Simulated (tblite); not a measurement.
Geometry relaxation, with input and output: C3H10Si (part 1 of 2)

- system: C3H10Si
- method: GFN2-xTB geometry optimisation, gas phase (tblite 0.8.0)

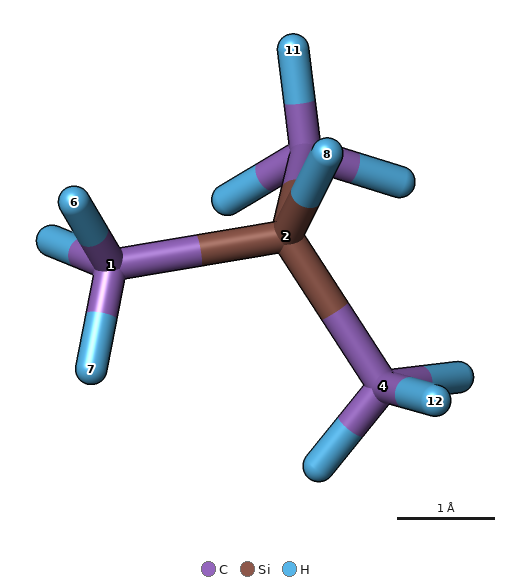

**Figure 1.** The starting structure (stick view, seen at a tilt; atoms are numbered from 1 in the order of the input).

Input file:
```
{"job": {"kind": "relax", "xc": "GFN2-xTB", "basis": "xTB"}, "charge": 0, "multiplicity": 1}
C     -1.496108    -0.881383    -0.303714
Si    -0.000285    -0.184373     0.521893
C     -0.066614     1.707623     0.258304
C      1.599399    -0.682347    -0.282289
H     -2.086863    -0.149174    -0.867976
H     -2.193236    -1.267124     0.466863
H     -1.230842    -1.746747    -0.984870
H     -0.083236    -0.543488     1.925033
H      0.959772     2.062022     0.208143
H     -0.527926     1.797799    -0.770223
H     -0.671487     2.114971     1.067506
H      2.069495    -1.434011     0.363772
H      1.391853    -1.018835    -1.309941
H      2.308365     0.173321    -0.357296
```

The first line tells a small driver script what to run in tblite; the rest is the geometry in Å.

Machine: 1 CPU thread, shared host.

Launch command:
```bash
OMP_NUM_THREADS=1 python <driver script> task.json out
```

The program's output:
```
step      E/eV     max force
  0    -359.55009    2.244
  1    -359.72039    0.852
  2    -359.78322    0.607
  3    -359.83357    0.542
  4    -359.87972    0.476
  5    -359.90152    0.433
  6    -359.91594    0.303
  7    -359.92744    0.338
  8    -359.93462    0.285
  9    -359.93875    0.164
 10    -359.94149    0.182
 11    -359.94387    0.164
 12    -359.94633    0.153
 13    -359.94882    0.139
 14    -359.95148    0.144
 15    -359.95490    0.195
 16    -359.95929    0.266
 17    -359.96367    0.272
 18    -359.96717    0.175
 19    -359.96963    0.165
 20    -359.97128    0.123
 21    -359.97259    0.119
 22    -359.97343    0.068
 23    -359.97399    0.058
 24    -359.97466    0.071
 25    -359.97566    0.128
 26    -359.97692    0.144
 27    -359.97808    0.099
 28    -359.97895    0.067
 29    -359.97970    0.068
 30    -359.98049    0.091
 31    -359.98116    0.077
 32    -359.98158    0.065
 33    -359.98190    0.071
 34    -359.98244    0.071
 35    -359.98352    0.129
 36    -359.98552    0.176
 37    -359.98812    0.161
 38    -359.99024    0.110
 39    -359.99149    0.106
 40    -359.99256    0.101
 41    -359.99423    0.196
 42    -359.99714    0.226
 43    -360.00039    0.172
 44    -360.00198    0.088
 45    -360.00271    0.054
 46    -360.00315    0.052
 47    -360.00395    0.065
 48    -360.00521    0.092
 49    -360.00704    0.125
 50    -360.00914    0.149
 51    -360.01143    0.155
 52    -360.01405    0.144
 53    -360.01438    0.231
 54    -360.01892    0.110
 55    -360.02073    0.081
 56    -360.02285    0.064
 57    -360.02334    0.074
 58    -360.02574    0.081
 59    -360.02679    0.067
 60    -360.02733    0.061
 61    -360.02764    0.043
 62    -360.02786    0.034
 63    -360.02811    0.036
 64    -360.02822    0.037
 65    -360.02842    0.036
 66    -360.02859    0.038
 67    -360.02897    0.045
 68    -360.02949    0.047
 69    -360.02995    0.039
 70    -360.03016    0.029
 71    -360.03027    0.041
 72    -360.03041    0.029
 73    -360.03056    0.026
 74    -360.03076    0.035
 75    -360.03092    0.043
 76    -360.03128    0.055
 77    -360.03183    0.065
 78    -360.03281    0.083
 79    -360.03411    0.093
 80    -360.03418    0.155
 81    -360.03509    0.090
 82    -360.03554    0.055
 83    -360.03572    0.053
 84    -360.03625    0.079
 85    -360.03684    0.082
 86    -360.03784    0.041
 87    -360.03819    0.041
 88    -360.03856    0.045
 89    -360.03882    0.054
 90    -360.03940    0.052
 91    -360.04018    0.055
 92    -360.04099    0.058
 93    -360.04131    0.112
 94    -360.04182    0.053
 95    -360.04237    0.062
 96    -360.04274    0.038
 97    -360.04291    0.034
 98    -360.04312    0.035
 99    -360.04332    0.040
100    -360.04356    0.045
101    -360.04372    0.031
102    -360.04380    0.025
103    -360.04384    0.019
104    -360.04388    0.019
105    -360.04392    0.020
106    -360.04395    0.021
107    -360.04399    0.023
108    -360.04404    0.021
109    -360.04411    0.020
110    -360.04415    0.016
111    -360.04419    0.011
112    -360.04421    0.012
113    -360.04423    0.012
114    -360.04425    0.010
115    -360.04426    0.008
```

Trajectory as extended XYZ (Å, eV, eV/Å), 30 frames, from step=0 to step=115:
```
14
Properties=species:S:1:pos:R:3:forces:R:3 step=0 energy=-359.55009
C    -1.4961   -0.8814   -0.3037   -1.4200  -1.5470  -0.7910
Si   -0.0003   -0.1844    0.5219    0.1370   1.1830   0.5380
C    -0.0666    1.7076    0.2583   -0.3730  -1.0490  -0.8760
C     1.5994   -0.6823   -0.2823    1.0330   0.1340  -0.3120
H    -2.0869   -0.1492   -0.8680    0.3670  -0.2920   0.0070
H    -2.1932   -1.2671    0.4669    0.3560   0.0070  -0.5370
H    -1.2308   -1.7467   -0.9849   -0.5000   0.9880   0.7120
H    -0.0832   -0.5435    1.9250    0.1470  -0.0960   0.4540
H     0.9598    2.0620    0.2081   -0.4250   0.5000   0.2510
H    -0.5279    1.7978   -0.7702    0.3470   0.5700   1.3330
H    -0.6715    2.1150    1.0675    0.2770   0.5390  -0.6230
H     2.0695   -1.4340    0.3638    0.0560  -0.0200  -0.7940
H     1.3919   -1.0188   -1.3099    0.4740  -0.2360   0.5760
H     2.3084    0.1733   -0.3573   -0.4750  -0.6810   0.0600
14
Properties=species:S:1:pos:R:3:forces:R:3 step=4 energy=-359.87972
C    -1.5379   -0.9172   -0.3109    0.1930   0.1200   0.1660
Si   -0.0117   -0.1739    0.5407    0.0470  -0.2990   0.0960
C    -0.0707    1.6730    0.2459   -0.0240   0.2920   0.0920
C     1.6187   -0.6827   -0.2801   -0.1070  -0.1460   0.0720
H    -2.0691   -0.1715   -0.8847   -0.1120   0.0540  -0.1000
H    -2.2041   -1.2972    0.4451   -0.3050  -0.1860   0.0500
H    -1.2688   -1.7229   -0.9704   -0.0230  -0.2840  -0.1850
H    -0.0641   -0.5469    1.9658    0.1060   0.0520   0.0030
H     0.9123    2.1117    0.2324    0.2560   0.1790   0.0630
H    -0.5269    1.8681   -0.7075   -0.1720   0.2100  -0.3460
H    -0.6477    2.1730    0.9995   -0.2540   0.3140   0.2510
H     2.0953   -1.4596    0.2945    0.2260  -0.2470   0.0040
H     1.4413   -1.0539   -1.2783    0.0600  -0.1390  -0.1960
H     2.3055    0.1483   -0.3568    0.1080   0.0800   0.0310
14
Properties=species:S:1:pos:R:3:forces:R:3 step=8 energy=-359.93462
C    -1.5438   -0.9299   -0.3026   -0.0350  -0.0900  -0.0450
Si   -0.0086   -0.1812    0.5505   -0.0120   0.2460  -0.1440
C    -0.0805    1.7072    0.2523   -0.0480   0.0290   0.0100
C     1.6271   -0.7094   -0.2782    0.0410  -0.0670  -0.0310
H    -2.0709   -0.1815   -0.8930    0.0220  -0.0790   0.0960
H    -2.2420   -1.3266    0.4319    0.0170   0.0390  -0.1000
H    -1.2875   -1.7429   -0.9789    0.0080   0.0130   0.0800
H    -0.0399   -0.5407    1.9832    0.0780   0.0640  -0.0730
H     0.9159    2.1476    0.2502   -0.1340  -0.0160   0.0270
H    -0.5387    1.9175   -0.7159    0.1100   0.0120   0.1240
H    -0.6680    2.2292    1.0026    0.0070  -0.0330  -0.0080
H     2.1335   -1.4977    0.2697    0.0030  -0.0010   0.0260
H     1.4660   -1.0804   -1.2873   -0.0170   0.0260   0.0050
H     2.3097    0.1371   -0.3494   -0.0390  -0.1440   0.0330
14
Properties=species:S:1:pos:R:3:forces:R:3 step=12 energy=-359.94633
C    -1.5422   -0.9393   -0.3027    0.0110   0.0320   0.0050
Si   -0.0089   -0.1610    0.5334    0.0090  -0.1520   0.0130
C    -0.0897    1.7215    0.2595    0.0120  -0.0070   0.0020
C     1.6270   -0.7262   -0.2797   -0.0360   0.0270  -0.0020
H    -2.0725   -0.1932   -0.8852   -0.0290   0.0140  -0.0770
H    -2.2511   -1.3303    0.4191    0.0340  -0.0180   0.0780
H    -1.2864   -1.7532   -0.9724    0.0540  -0.0300  -0.0040
H    -0.0186   -0.5228    1.9666    0.0480   0.0770  -0.0590
H     0.9025    2.1583    0.2616    0.0530   0.0620   0.0660
H    -0.5291    1.9360   -0.7088   -0.0480   0.0720  -0.0600
H    -0.6776    2.2389    1.0086   -0.0540  -0.0170   0.0380
H     2.1394   -1.5098    0.2705   -0.1150  -0.0270   0.0110
H     1.4682   -1.0848   -1.2923   -0.0080  -0.0350  -0.0040
H     2.3112    0.1142   -0.3429    0.0680   0.0020  -0.0080
14
Properties=species:S:1:pos:R:3:forces:R:3 step=16 energy=-359.95929
C    -1.5420   -0.9468   -0.3067   -0.0420  -0.0450  -0.0400
Si   -0.0088   -0.1579    0.5037    0.0090   0.2660  -0.0040
C    -0.0988    1.7364    0.2665   -0.0030   0.0810  -0.0600
C     1.6211   -0.7402   -0.2869    0.0940  -0.0120  -0.0650
H    -2.0811   -0.2108   -0.8983    0.0160  -0.0790  -0.0460
H    -2.2438   -1.3371    0.4256    0.0730   0.0200   0.0190
H    -1.2671   -1.7717   -0.9596   -0.0460   0.0420   0.0010
H     0.0283   -0.4726    1.9322   -0.0130  -0.0440   0.2090
H     0.8898    2.1891    0.3021   -0.0350  -0.0420   0.0390
H    -0.5248    1.9837   -0.7049    0.0130   0.0050   0.0570
H    -0.7035    2.2346    1.0214   -0.0030  -0.1170  -0.0450
H     2.1007   -1.5348    0.2764   -0.0900  -0.0540   0.0020
H     1.4681   -1.1014   -1.2988    0.0260  -0.0220  -0.0400
H     2.3342    0.0779   -0.3373    0.0010   0.0000  -0.0250
14
Properties=species:S:1:pos:R:3:forces:R:3 step=20 energy=-359.97128
C    -1.5384   -0.9523   -0.3117    0.1060   0.0490   0.0400
Si   -0.0049   -0.1275    0.4829    0.0330  -0.0860   0.0600
C    -0.1060    1.7601    0.2655   -0.0090  -0.0070   0.0230
C     1.6208   -0.7519   -0.3013   -0.0760  -0.0010   0.0120
H    -2.0891   -0.2411   -0.9222   -0.0040  -0.0460   0.0140
H    -2.2220   -1.3389    0.4387    0.0270   0.0390  -0.0130
H    -1.2552   -1.7841   -0.9498   -0.0080  -0.0090   0.0040
H     0.0668   -0.4307    1.9280   -0.0630  -0.0040  -0.0300
H     0.8763    2.2138    0.3468    0.0100   0.0340  -0.0120
H    -0.5213    2.0322   -0.6992    0.0210   0.0320  -0.0470
H    -0.7321    2.2101    1.0278   -0.0590   0.0240   0.0180
H     2.0440   -1.5655    0.2810    0.0000   0.0060  -0.0350
H     1.4733   -1.1198   -1.3124    0.0210   0.0340  -0.0160
H     2.3601    0.0438   -0.3390    0.0040  -0.0640  -0.0200
14
Properties=species:S:1:pos:R:3:forces:R:3 step=24 energy=-359.97466
C    -1.5255   -0.9516   -0.3100   -0.0370  -0.0310  -0.0160
Si    0.0008   -0.1227    0.4824   -0.0120   0.0620  -0.0320
C    -0.1110    1.7686    0.2684   -0.0010   0.0050   0.0000
C     1.6142   -0.7587   -0.3064    0.0400  -0.0140  -0.0170
H    -2.0899   -0.2577   -0.9265    0.0320   0.0400   0.0030
H    -2.2093   -1.3324    0.4419    0.0120   0.0060   0.0420
H    -1.2506   -1.7896   -0.9435    0.0440  -0.0200   0.0190
H     0.0680   -0.4186    1.9255   -0.0460  -0.0220   0.0260
H     0.8694    2.2282    0.3611   -0.0380   0.0130   0.0210
H    -0.5141    2.0528   -0.7008    0.0220  -0.0300   0.0280
H    -0.7509    2.2064    1.0298    0.0030   0.0110  -0.0440
H     2.0257   -1.5773    0.2756    0.0100  -0.0420  -0.0210
H     1.4764   -1.1200   -1.3207   -0.0450   0.0110  -0.0210
H     2.3689    0.0208   -0.3416    0.0170   0.0110   0.0120
14
Properties=species:S:1:pos:R:3:forces:R:3 step=28 energy=-359.97895
C    -1.5131   -0.9556   -0.3093    0.0330   0.0370   0.0450
Si    0.0080   -0.1125    0.4791    0.0170   0.0240   0.0150
C    -0.1169    1.7796    0.2736    0.0150   0.0120  -0.0140
C     1.6137   -0.7698   -0.3173   -0.0140   0.0250   0.0210
H    -2.0783   -0.2662   -0.9303    0.0210  -0.0200  -0.0150
H    -2.1859   -1.3185    0.4612   -0.0300  -0.0350  -0.0300
H    -1.2290   -1.8030   -0.9270   -0.0280   0.0130   0.0330
H     0.0430   -0.4135    1.9274    0.0130   0.0040  -0.0530
H     0.8528    2.2550    0.3859    0.0140  -0.0050   0.0570
H    -0.4977    2.0673   -0.7020   -0.0210  -0.0480  -0.0330
H    -0.7801    2.2098    1.0189    0.0040  -0.0110  -0.0200
H     2.0061   -1.6055    0.2551   -0.0070  -0.0220  -0.0490
H     1.4636   -1.1115   -1.3379   -0.0290   0.0110   0.0260
H     2.3862   -0.0076   -0.3424    0.0120   0.0160   0.0170
14
Properties=species:S:1:pos:R:3:forces:R:3 step=32 energy=-359.98158
C    -1.5031   -0.9535   -0.3015   -0.0250  -0.0180  -0.0090
Si    0.0150   -0.1015    0.4778   -0.0040  -0.0320   0.0110
C    -0.1178    1.7881    0.2736   -0.0010  -0.0110   0.0000
C     1.6127   -0.7720   -0.3203    0.0030   0.0030  -0.0060
H    -2.0667   -0.2746   -0.9350    0.0010  -0.0030  -0.0020
H    -2.1793   -1.3171    0.4659   -0.0260   0.0160  -0.0100
H    -1.2204   -1.8079   -0.9094    0.0130   0.0030   0.0080
H     0.0343   -0.4088    1.9195    0.0450   0.0000   0.0460
H     0.8450    2.2704    0.4123    0.0050   0.0040  -0.0110
H    -0.4904    2.0663   -0.7083    0.0370  -0.0030  -0.0140
H    -0.7972    2.2099    1.0082   -0.0250  -0.0060  -0.0090
H     1.9926   -1.6262    0.2333   -0.0140   0.0120  -0.0050
H     1.4493   -1.1027   -1.3424   -0.0060   0.0480  -0.0060
H     2.3983   -0.0221   -0.3385   -0.0050  -0.0130   0.0060
14
Properties=species:S:1:pos:R:3:forces:R:3 step=36 energy=-359.98552
C    -1.4965   -0.9551   -0.2907    0.0390   0.0260   0.0160
Si    0.0222   -0.1021    0.4901   -0.0590   0.1580   0.0480
C    -0.1178    1.7921    0.2734   -0.0080  -0.0220   0.0160
C     1.6077   -0.7706   -0.3263   -0.0430  -0.0100  -0.0040
H    -2.0477   -0.2887   -0.9456   -0.0060   0.0440  -0.0210
H    -2.1870   -1.3056    0.4677   -0.0400   0.0010   0.0410
H    -1.2010   -1.8157   -0.8789    0.0090  -0.0860  -0.0390
H     0.0470   -0.4040    1.9345    0.0440   0.0020   0.0060
H     0.8345    2.2929    0.4458   -0.1130  -0.0770  -0.0140
H    -0.4557    2.0588   -0.7274    0.0560  -0.0160   0.0890
H    -0.8361    2.2040    0.9817    0.0700  -0.0270  -0.1000
H     1.9642   -1.6522    0.1947    0.0170  -0.0570   0.0170
H     1.4235   -1.0579   -1.3556    0.0170   0.0000  -0.0870
H     2.4151   -0.0476   -0.3283    0.0180   0.0630   0.0330
14
Properties=species:S:1:pos:R:3:forces:R:3 step=40 energy=-359.99256
C    -1.4847   -0.9567   -0.2697   -0.0020  -0.0230  -0.0140
Si    0.0268   -0.0909    0.5206    0.0280  -0.0880  -0.0400
C    -0.1189    1.7898    0.2732   -0.0190  -0.0040  -0.0090
C     1.5934   -0.7664   -0.3363   -0.0020   0.0070  -0.0160
H    -2.0109   -0.3061   -0.9640    0.0440   0.0100   0.0190
H    -2.2108   -1.2847    0.4692    0.0570   0.0350   0.0150
H    -1.1718   -1.8365   -0.8268   -0.0380   0.0010   0.0320
H     0.0833   -0.3969    1.9630    0.0130   0.0200  -0.0100
H     0.8022    2.3153    0.5006    0.0530  -0.0410   0.0490
H    -0.3849    2.0373   -0.7494   -0.0150   0.0000  -0.0570
H    -0.8914    2.1946    0.9171   -0.0570   0.0570   0.0240
H     1.9188   -1.6970    0.1221   -0.0390   0.0180  -0.0340
H     1.3850   -0.9729   -1.3832    0.0650  -0.0070  -0.0050
H     2.4363   -0.0806   -0.3012   -0.0880   0.0150   0.0470
14
Properties=species:S:1:pos:R:3:forces:R:3 step=44 energy=-360.00198
C    -1.4626   -0.9656   -0.2497   -0.0390  -0.0160   0.0340
Si    0.0350   -0.0882    0.5365   -0.0290   0.0260  -0.0390
C    -0.1354    1.7903    0.2735    0.0200  -0.0390  -0.0030
C     1.5671   -0.7695   -0.3617   -0.0020   0.0400  -0.0100
H    -1.9502   -0.3291   -0.9831    0.0010  -0.0360  -0.0070
H    -2.2098   -1.2432    0.4849   -0.0420   0.0210   0.0450
H    -1.1526   -1.8768   -0.7526   -0.0370  -0.0080  -0.0130
H     0.1516   -0.3619    1.9812   -0.0310  -0.0160  -0.0180
H     0.7549    2.3173    0.5969    0.0630   0.0280   0.0190
H    -0.2955    2.0305   -0.7730    0.0080   0.0070  -0.0410
H    -0.9715    2.1981    0.8314   -0.0490  -0.0160   0.0260
H     1.8318   -1.7490    0.0202    0.0450  -0.0470   0.0350
H     1.3817   -0.8822   -1.4253    0.0080   0.0410  -0.0480
H     2.4278   -0.1224   -0.2440    0.0840   0.0170   0.0190
14
Properties=species:S:1:pos:R:3:forces:R:3 step=48 energy=-360.00521
C    -1.4665   -0.9687   -0.2365    0.0150   0.0140  -0.0200
Si    0.0346   -0.0899    0.5408    0.0380  -0.0160   0.0270
C    -0.1320    1.7873    0.2716    0.0250   0.0240   0.0070
C     1.5687   -0.7624   -0.3658    0.0420   0.0180   0.0390
H    -1.9358   -0.3386   -0.9853   -0.0630   0.0200  -0.0150
H    -2.2233   -1.2291    0.4948   -0.0150   0.0040   0.0160
H    -1.1573   -1.8810   -0.7364   -0.0440  -0.0700   0.0400
H     0.1418   -0.3723    1.9864   -0.0140   0.0010  -0.0470
H     0.7538    2.3215    0.6090   -0.0720  -0.0340  -0.0140
H    -0.2719    2.0151   -0.7824    0.0150   0.0280   0.0230
H    -0.9866    2.1914    0.8094    0.0510  -0.0200  -0.0220
H     1.8303   -1.7539   -0.0045   -0.0150   0.0280  -0.0300
H     1.3760   -0.8425   -1.4321    0.0500   0.0030  -0.0120
H     2.4405   -0.1285   -0.2337   -0.0140   0.0010   0.0080
14
Properties=species:S:1:pos:R:3:forces:R:3 step=52 energy=-360.01405
C    -1.4838   -0.9884   -0.2105   -0.0060   0.0110  -0.0670
Si    0.0343   -0.0982    0.5205    0.0130  -0.0160  -0.0490
C    -0.1327    1.7803    0.2657   -0.0100  -0.0430  -0.0520
C     1.5776   -0.7445   -0.3853    0.0340  -0.0180  -0.0310
H    -1.9177   -0.3778   -0.9971   -0.1330   0.0100   0.0220
H    -2.2509   -1.1750    0.5381    0.0570   0.0280  -0.1080
H    -1.2214   -1.9382   -0.6710    0.0070   0.0000   0.1440
H     0.1644   -0.3610    1.9614   -0.0050  -0.0490   0.0690
H     0.7238    2.3043    0.6746    0.0230   0.0500   0.0310
H    -0.1963    2.0314   -0.7882    0.0170   0.0130  -0.0620
H    -1.0235    2.1753    0.7421   -0.0180  -0.0060   0.0570
H     1.7966   -1.7629   -0.0801    0.0150  -0.0370  -0.0170
H     1.4451   -0.7500   -1.4647   -0.0250   0.0160   0.0330
H     2.4567   -0.1471   -0.1704    0.0300   0.0410   0.0310
```

Timing: the GFN2-xTB geometry optimisation behind this (14 atoms in its input) took 0.97 s (wall time) on one thread of Intel Xeon 6975P-C. The machine was shared with other jobs.
